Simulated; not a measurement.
# C: what a guessed cell relaxes into, part 3 of 3

The task: take a trial cell of C to zero force and stress.

DFT PBE, scalar-relativistic, plane waves, PAW. Earlier steps stand in the parts before.

## Step 6: Final relaxation

The end of the coarse run is made exact in the group found at a tolerance of 0.06 Å and reduced to its primitive cell.

Contents of input.yaml:

```yaml
crystal:
  lattice:
    - [1.6216115204, 0.0, 0.0]
    - [0.0, 1.6216115204, 0.0]
    - [0.0, 0.0, 4.1843465849]
  atoms:
    - { symbol: C, position: [0.5, 0.5, 0.0] }
basis:
  ecutwfc: 420
kpoints:
  mp_grid: { grid: [34, 34, 14] }
hamiltonian:
  xc: pbe
scf:
  occupations: { method: gaussian, width: 0.1 }
output:
  forces: true
  stress: true
  eigenvalues: true
relax:
  adjacent_minimum: "off"
  f_tol: 0.01
  max_steps: 80
  cell: { stress_tol: 0.05 }
```

Launch:

```bash
> dft run input.yaml --threads 1 --pin off --max-ram 2560MiB --backend cpu --events-out ev --progress --plain --runs-dir out
```

Log:

```text
Warning: RAYON_NUM_THREADS=1 ignored (pool sized by the plan → 1); use --threads N
Engine: dft, x86_64-unknown-linux-gnu
Pseudopotentials: kind: paw
Pseudopotential: C, paw, valence charge 4, recommended cutoff 420 eV (normal), C.paw
Functional definition: PBE
  parameter kappa = 0.804
  parameter beta = 0.06672455060314922
  exchange = pbe_x(kappa = kappa, mu = beta*pi^2/3)
  correlation = pbe_c(beta = beta)
Crystal: 1 atoms, lattice volume = 11.003 Å³
Basis set: ecut = 420 eV, 201 PW (Γ), exchange–correlation on 24×24×60 points (8 copies of the dense FFT grid, shifted against one another)
Bands: 6, of which v1, the nominal top of the filled ones, is band 2 counted from 1 (1 counted from 0)
Symmetry: 16 space group operations
Space group: P4/mmm (ITA 123), of the structure as read, at distance tolerance 2.2e-5 Å
k-points: 1368 of 16184
Non-local potential: C, projectors of the file, l = 0: 2, l = 1: 2, l = 2: 1
PAW form: soft (Blöchl's): semilocal exchange-correlation on the pseudo side does not see the compensation charge
PAW one-centre angular grid: C, 110 points (default); XC on 64 Gauss nodes
Initial density: superposition of atomic densities (neutral atoms: chi_scale 0, normalization atom), corrected by the library's trained network
Initial wavefunctions: pseudopotential atomic-orbital guess
Functional: x = pbe(κ = 0.804, μ = 0.2195149727645171), c = pbe(β = 0.06672455060314922)
SCF iter   1: F=—  HF=-248.337205 eV  |F-HF|=—  |Δ(HF+E_count)|=         —  Δρ=9.23e-3  dr2=6.14e-3  ethr=1.77e-3  ⟨swp⟩=5.0  Hψ=66681  notcnv=0
preconditioner: auto → LDOS  [metal: Δε(μ)=0.010 eV  Ē_g=20.388 eV  σ=0.100 eV  W_gap=0.05  n_scr=2 (ndim 8)  ℏωp=22.4 eV  f_vac=0.163  D(μ)=0.39/eV (n_scr^D=2)  β→1.0]
SCF iter   2: F=—  HF=-248.339504 eV  |F-HF|=—  |Δ(HF+E_count)|=   2.30e-3  Δρ=1.48e-3  dr2=2.42e-4  ethr=1.54e-4  ⟨swp⟩=2.4  Hψ=24039  notcnv=0  defer=30
SCF iter   3: F=—  HF=-248.339549 eV  |F-HF|=—  |Δ(HF+E_count)|=   4.53e-5  Δρ=3.75e-4  dr2=6.58e-6  ethr=6.04e-6  ⟨swp⟩=2.1  Hψ=10317  notcnv=0  defer=30
SCF iter   4: F=—  HF=-248.339557 eV  |F-HF|=—  |Δ(HF+E_count)|=   8.09e-6  Δρ=2.92e-5  dr2=4.03e-8  ethr=1.64e-7  ⟨swp⟩=1.6  Hψ=9307  notcnv=0  defer=30
iter 5 did not close the SCF: its close was put off for the readings that it lacked (scf_convergence_deferred on its scf_iter line)
SCF iter   5: F=-248.339557 eV  HF=-248.339557 eV  |F-HF|=7.97e-10  |Δ(HF+E_count)|=   8.55e-8  Δρ=3.81e-6  dr2=5.85e-10  ethr=1.01e-9  ⟨swp⟩=2.3  Hψ=10914  notcnv=0  defer=30
SCF iter   6: F=-248.339557 eV  HF=-248.339557 eV  |F-HF|=2.87e-12  |Δ(HF+E_count)|=  9.20e-10  Δρ=2.49e-7  dr2=1.67e-12  ethr=1.46e-11  ⟨swp⟩=1.2  Hψ=24918  notcnv=0
the search or the solves at the SCF's close seem to have found levels that the self-consistency loop had missed (the run counts 1). By its estimate they hold under 1e-12 electrons; where the run keeps them, the occupations were computed again with them
SCF 1 converged in 6 iterations: F = -248.339557 eV  dr2 = 1.67e-12
relax step   1: F+E_penalty+E_count = -248.33955736 eV  Δ(F+E_penalty+E_count) = +0.000e0 eV  max|allowed force component| = 0.000e0 eV/Å  Δτ_max = 0.0000 Å  P = +0.889 GPa  Ω = 11.003 Å³  (6 SCF iters, dr2 threshold 1.00e-7 eV, accepted)
Crystal: 1 atoms, lattice volume = 11.007 Å³
Initial density: handed on by an earlier stage of this run
Initial wavefunctions: those handed on with the density
iter 1 solved again at ethr=1.40e-7 eV; its pass at ethr=3.10e-3 eV (dr2=5.60e-6 eV) is discarded
SCF iter   1: F=—  HF=-248.339679 eV  |F-HF|=—  |Δ(HF+E_count)|=         —  Δρ=2.73e-4  dr2=6.99e-6  ethr=1.40e-7  ⟨swp⟩=2.2  Hψ=79196  notcnv=0
preconditioner: auto → LDOS  [metal: Δε(μ)=0.003 eV  Ē_g=20.376 eV  σ=0.100 eV  W_gap=0.01  n_scr=2 (ndim 8)  ℏωp=22.4 eV  f_vac=0.207  D(μ)=0.38/eV (n_scr^D=2)  β→1.0]
SCF iter   2: F=—  HF=-248.339683 eV  |F-HF|=—  |Δ(HF+E_count)|=   3.36e-6  Δρ=7.18e-5  dr2=1.66e-7  ethr=1.40e-7  ⟨swp⟩=2.1  Hψ=10242  notcnv=0
SCF iter   3: F=-248.339683 eV  HF=-248.339683 eV  |F-HF|=7.05e-10  |Δ(HF+E_count)|=   2.63e-7  Δρ=9.88e-6  dr2=9.32e-9  ethr=2.50e-9  ⟨swp⟩=5.0  Hψ=42467  notcnv=0
SCF 2 converged in 3 iterations: F = -248.339683 eV  dr2 = 9.32e-9
relax step   2: F+E_penalty+E_count = -248.33968280 eV  Δ(F+E_penalty+E_count) = -1.254e-4 eV  max|allowed force component| = 0.000e0 eV/Å  Δτ_max = 0.0000 Å  P = +0.389 GPa  Ω = 11.007 Å³  energy of the carried Pulay correction = -1.759e-5 eV  (3 SCF iters, dr2 threshold 1.00e-7 eV, accepted)
Crystal: 1 atoms, lattice volume = 10.995 Å³
iter 1 solved again at ethr=5.20e-8 eV; its pass at ethr=3.10e-3 eV (dr2=2.08e-6 eV) is discarded
SCF iter   1: F=—  HF=-248.339760 eV  |F-HF|=—  |Δ(HF+E_count)|=         —  Δρ=2.15e-4  dr2=2.24e-6  ethr=5.20e-8  ⟨swp⟩=2.9  Hψ=81714  notcnv=0
preconditioner: auto → LDOS  [metal: Δε(μ)=0.002 eV  Ē_g=20.361 eV  σ=0.100 eV  W_gap=0.01  n_scr=2 (ndim 8)  ℏωp=22.4 eV  f_vac=0.205  D(μ)=0.38/eV (n_scr^D=2)  β→1.0]
SCF iter   2: F=-248.339766 eV  HF=-248.339766 eV  |F-HF|=1.11e-7  |Δ(HF+E_count)|=   5.89e-6  Δρ=3.69e-5  dr2=4.61e-8  ethr=2.50e-9  ⟨swp⟩=4.0  Hψ=44182  notcnv=0
SCF 3 converged in 2 iterations: F = -248.339766 eV  dr2 = 4.61e-8
relax step   3: F+E_penalty+E_count = -248.33976629 eV  Δ(F+E_penalty+E_count) = -8.349e-5 eV  max|allowed force component| = 0.000e0 eV/Å  Δτ_max = 0.0000 Å  P = -0.069 GPa  Ω = 10.995 Å³  energy of the carried Pulay correction = +1.290e-5 eV  (2 SCF iters, dr2 threshold 1.00e-7 eV, accepted)
[... from here on, the SCF cycles and remarks between the steps are left out ...]
relax step   4: F+E_penalty+E_count = -248.33993632 eV  Δ(F+E_penalty+E_count) = -1.700e-4 eV  max|allowed force component| = 0.000e0 eV/Å  Δτ_max = 0.0000 Å  P = -0.007 GPa  Ω = 10.941 Å³  energy of the carried Pulay correction = +1.628e-4 eV  (4 SCF iters, dr2 threshold 1.62e-8 eV, accepted)
relax step   5: F+E_penalty+E_count = -248.34010657 eV  Δ(F+E_penalty+E_count) = -1.702e-4 eV  max|allowed force component| = 0.000e0 eV/Å  Δτ_max = 0.0000 Å  P = +0.002 GPa  Ω = 10.884 Å³  energy of the carried Pulay correction = +3.255e-4 eV  (5 SCF iters, accepted)
relax step   6: F+E_penalty+E_count = -248.33983283 eV  Δ(F+E_penalty+E_count) = +2.737e-4 eV  max|allowed force component| = 0.000e0 eV/Å  Δτ_max = 0.0000 Å  P = -0.036 GPa  Ω = 10.884 Å³  stress off target by 9.49e-2 GPa  SCF on the basis re-selected at this cell (its energy is not comparable with the rows above)  (4 SCF iters)
relax step   7: F+E_penalty+E_count = -248.34023153 eV  Δ(F+E_penalty+E_count) = -3.987e-4 eV  max|allowed force component| = 0.000e0 eV/Å  Δτ_max = 0.0000 Å  P = -0.019 GPa  Ω = 10.755 Å³  energy of the carried Pulay correction = +3.575e-4 eV  (5 SCF iters, dr2 threshold 2.25e-8 eV, accepted)
relax step   8: F+E_penalty+E_count = -248.33989846 eV  Δ(F+E_penalty+E_count) = +3.331e-4 eV  max|allowed force component| = 0.000e0 eV/Å  Δτ_max = 0.0000 Å  P = -0.043 GPa  Ω = 10.755 Å³  stress off target by 7.24e-2 GPa  SCF on the basis re-selected at this cell (its energy is not comparable with the rows above)  (4 SCF iters)
relax step   9: F+E_penalty+E_count = -248.34022560 eV  Δ(F+E_penalty+E_count) = -3.271e-4 eV  max|allowed force component| = 0.000e0 eV/Å  Δτ_max = 0.0000 Å  P = +0.020 GPa  Ω = 10.647 Å³  energy of the carried Pulay correction = +3.118e-4 eV  (5 SCF iters, dr2 threshold 1.31e-8 eV, accepted)
relax step  10: F+E_penalty+E_count = -248.34014426 eV  Δ(F+E_penalty+E_count) = +8.134e-5 eV  max|allowed force component| = 0.000e0 eV/Å  Δτ_max = 0.0000 Å  P = +0.001 GPa  Ω = 10.676 Å³  energy of the carried Pulay correction = +2.281e-4 eV  (6 SCF iters, accepted)
relax step  11: F+E_penalty+E_count = -248.33992157 eV  Δ(F+E_penalty+E_count) = +2.227e-4 eV  max|allowed force component| = 0.000e0 eV/Å  Δτ_max = 0.0000 Å  P = -0.029 GPa  Ω = 10.676 Å³  stress off target by 5.42e-2 GPa  SCF on the basis re-selected at this cell (its energy is not comparable with the rows above)  (4 SCF iters)
relax step  12: F+E_penalty+E_count = -248.34010559 eV  Δ(F+E_penalty+E_count) = -1.840e-4 eV  max|allowed force component| = 0.000e0 eV/Å  Δτ_max = 0.0000 Å  P = -0.003 GPa  Ω = 10.615 Å³  energy of the carried Pulay correction = +1.727e-4 eV  (5 SCF iters, dr2 threshold 7.34e-9 eV, accepted)
Basis set: ecut = 420 eV, 201 PW (Γ), exchange–correlation on 24×24×54 points (8 copies of the dense FFT grid, shifted against one another)
iter 1 solved again at ethr=4.43e-7 eV; its pass at ethr=3.10e-3 eV (dr2=1.77e-5 eV) is discarded
SCF iter   1: F=—  HF=-248.339921 eV  |F-HF|=—  |Δ(HF+E_count)|=         —  Δρ=3.04e-5  dr2=1.40e-8  ethr=4.43e-7  ⟨swp⟩=2.0  Hψ=89060  notcnv=0
eigensolver tolerance schedule: the retry pair's looser diagonalisation over-reported the residual by 1264.66 of it (diagonalisation noise at 0.22 of the residual, at the tolerance the schedule requests for it); recorded, not acted on — ethr = c·dr2/N_el stays at c = 1.0e-1
preconditioner: auto → LDOS  [metal: Δε(μ)=0.003 eV  Ē_g=20.534 eV  σ=0.100 eV  W_gap=0.02  n_scr=2 (ndim 8)  ℏωp=22.8 eV  f_vac=0.167  D(μ)=0.34/eV (n_scr^D=2)  β→1.0]
SCF iter   2: F=—  HF=-248.339941 eV  |F-HF|=—  |Δ(HF+E_count)|=   1.99e-5  Δρ=3.54e-6  dr2=1.49e-9  ethr=3.50e-10  ⟨swp⟩=2.5  Hψ=11634  notcnv=0
SCF iter   3: F=—  HF=-248.339941 eV  |F-HF|=—  |Δ(HF+E_count)|=   1.13e-8  Δρ=9.84e-7  dr2=1.05e-10  ethr=3.72e-11  ⟨swp⟩=2.3  Hψ=10764  notcnv=0
SCF iter   4: F=-248.339941 eV  HF=-248.339941 eV  |F-HF|=1.73e-12  |Δ(HF+E_count)|=  5.18e-10  Δρ=1.30e-7  dr2=6.25e-13  ethr=1.00e-12  ⟨swp⟩=5.7  Hψ=31055  notcnv=0
SCF 13 converged in 4 iterations: F = -248.339941 eV  dr2 = 6.25e-13
relax step  13: F+E_penalty+E_count = -248.33994073 eV  Δ(F+E_penalty+E_count) = +1.649e-4 eV  max|allowed force component| = 0.000e0 eV/Å  Δτ_max = 0.0000 Å  P = -0.015 GPa  Ω = 10.615 Å³  stress off target by 3.83e-2 GPa  SCF on the basis re-selected at this cell (its energy is not comparable with the rows above)  (4 SCF iters)
basis re-selected at this cell: Δ(F+E_penalty+E_count) = +1.649e-4 eV, ΔP = -0.011 GPa vs the last step (what re-selecting the basis moved, of the pressure what is left beyond the Pulay correction that the steps carried, after the strain that the cell walked since its last selection, with what the two solves' SCF thresholds leave and, on support functions, any second-order correction that the steps lacked; it is no measure of the basis error at this ecutwfc). The dense FFT grid was sized anew with the basis: this SCF ran on 12×12×27 points, the steps before it on 12×12×30, so part of this shift can come from that change (see relax.cell in the input reference). This SCF's stress stands 3.83e-2 GPa from its target on what of the cell is left free (relax.cell.stress_tol is 5.00e-2 GPa) and its largest allowed force component is 0.00e0 eV/Å (relax.f_tol is 1.00e-2 eV/Å): within both
SCF converged after 4 iterations
Free energy (F): -248.339941 eV
Harris-Foulkes:  -248.339941 eV  (|F-HF|=1.73e-12)
Internal energy: -248.338217 eV  (E = F + TS)
E sigma→0 (E₀):  -248.339079 eV
Entropy (-TS):   -0.001723 eV (-1.723 meV/atom)
Fermi energy:    4.806237 eV
--- Per-component energies (eV) ---
  E_band       = -11.819433
  E_kinetic    = 86.024380
  E_local      = -185.723127  (includes V_loc(G=0)·N_el)
  E_nonlocal   = 27.399641
  E_hartree    = 62.220027
  E_xc         = -47.162056
  E_vxc        = -58.360951  (∫ρ·V_xc dr)
  E_paw        = -98.391062  (= ΣΔE_a)
  E_vpaw       = -5.599427  (= ΣTr[D̂ρ^β])
  E_aug_tail   = 0.000005  (compensation charges beyond the density's cutoff)
  E_ewald      = -92.706026
  E_smearing   = -0.001723  (= −TS)
  E_closure    = -0.000000  (closes the sum)
  Σ components = -248.339941   (vs F -248.339941, Δ=0.00e0)
--- Forces (eV/Å), atoms counted from 1 ---
  atom   1  C      0.00000000    -0.00000000     0.00000000
  max |Σ_I F_I| component: 1.97e-31 eV/Å
--- Stress (GPa, compression-positive) ---
       -0.003186       0.000000       0.000000
        0.000000      -0.003186       0.000000
        0.000000       0.000000      -0.038252
  P = ⅓ Tr σ = -0.0149 GPa (-0.149 kbar)
--- Band table (eV; the first three rows and the last of 1368) ---
  k-point 0: bands = ["-14.3272", "-1.7411", "8.5775", "20.5545", "20.5545", "25.1304"]
  k-point 1: bands = ["-14.3241", "-1.7829", "8.7201", "20.5547", "20.5547", "24.6053"]
  k-point 2: bands = ["-14.3153", "-1.8970", "9.1343", "20.5551", "20.5551", "23.3593"]
  k-point 1367: bands = ["2.0402", "2.0402", "12.5776", "13.4998", "18.9619", "29.5053"]
--- Relaxed structure (9 steps of the walk, 9 accepted, 4 SCFs on fresh bases) ---
  F+E_penalty+E_count = -248.33994073 eV   max|allowed force component| = 0.000e0 eV/Å   (the final SCF, on the basis selected at the relaxed cell)
  cell:  # Å, volume = 10.6155 Å³
    - [1.624526805110324, 1.6454884272051344e-35, 0.0]
    - [1.6454884272051344e-35, 1.624526805110324, 0.0]
    - [0.0, 0.0, 4.022404087521826]
  atoms:
    - { symbol: C, position: [0.5, 0.5, 0.0] }
```

Wall time 3.7 min (1 thread of Intel Xeon at 2.50GHz (Skylake/Cascade Lake), shared host); peak memory 0.46 GiB.

The steps of the relaxation:

```
step  energy from step 1 (eV/cell)  largest force component (eV/Å)  pressure (GPa)  volume (Å³)
   1                        0.0000                          0.0000            0.89        11.00
   2                       -0.0001                          0.0000            0.39        11.01
   3                       -0.0002                          0.0000           -0.07        10.99
   4                       -0.0004                          0.0000           -0.01        10.94
   5                       -0.0005                          0.0000            0.00        10.88
   6                       -0.0003                          0.0000           -0.04        10.88
   7                       -0.0007                          0.0000           -0.02        10.75
   8                       -0.0003                          0.0000           -0.04        10.75
   9                       -0.0007                          0.0000            0.02        10.65
  10                       -0.0006                          0.0000            0.00        10.68
  11                       -0.0004                          0.0000           -0.03        10.68
  12                       -0.0005                          0.0000            0.00        10.62
  13                       -0.0004                          0.0000           -0.01        10.62
```

Step 1 is the start. Steps 6, 8, 11, 13 each repeat the geometry before them on a plane-wave basis chosen anew, so the energy can jump there without any move.

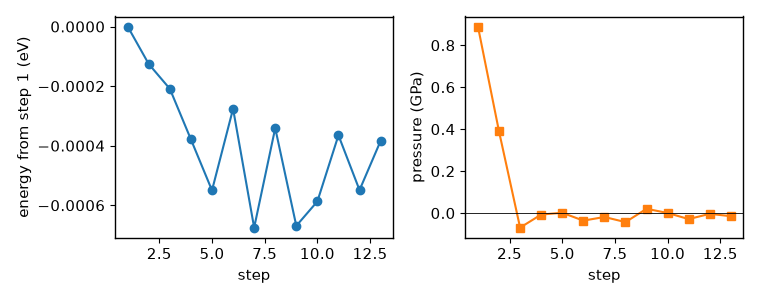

Energy and pressure along the relaxation.

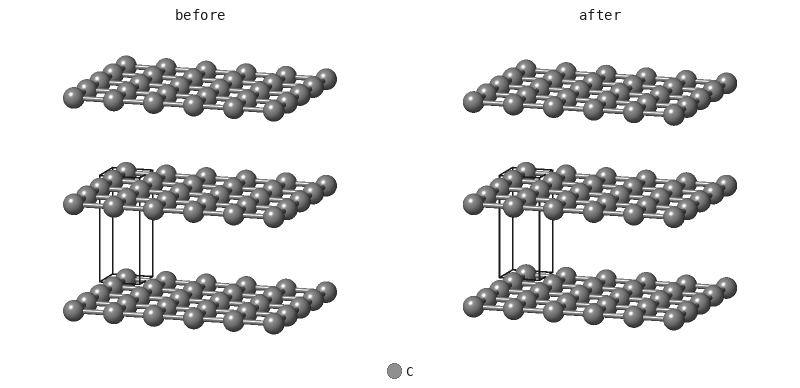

The structure before (left) and after (right) the relaxation, drawn at the same scale.

|  | before | after | change |
| --- | --- | --- | --- |
| a (Å) | 1.622 | 1.625 | +0.2 % |
| b (Å) | 1.622 | 1.625 | +0.2 % |
| c (Å) | 4.184 | 4.022 | -3.9 % |
| volume (Å³/atom) | 11.00 | 10.62 | -3.5 % |
| shortest distance (Å) | 1.622 | 1.625 | +0.2 % |
| space group (0.01 Å) | P4/mmm | P4/mmm | same |

Forces and stress were held to the start's 16 operations: a distortion of lower symmetry was not tested.

## Step 7: Outcome

This closing draws on all 3 parts. Changes of volume or cell count from the first structure of part 1.

```
                              quantity                                                                      value
symmetry at the end (tolerance 0.05 Å)                                               space group P4/mmm (No. 123)
                     conventional cell  a = 1.625 Å, b = 1.625 Å, c = 4.022 Å, α = 90.00°, β = 90.00°, γ = 90.00°
                                volume                                                              10.62 Å³/atom
        energy over the standard state                                                              +2.61 eV/atom
                       gap on the mesh                                                               none (metal)
```

In words: The space group P4/mmm (No. 123) is kept, and the volume per atom grows by 81.9 % from the first guess. It lies above the element's standard state, so it is metastable at best. No finished test with a distortion of lower symmetry is shown, so the end may be a saddle point. Layers here are held mostly by dispersion, which this level lacks, so their spacing and the stiffness across them are unreliable there. Other magnetic orders were not searched.
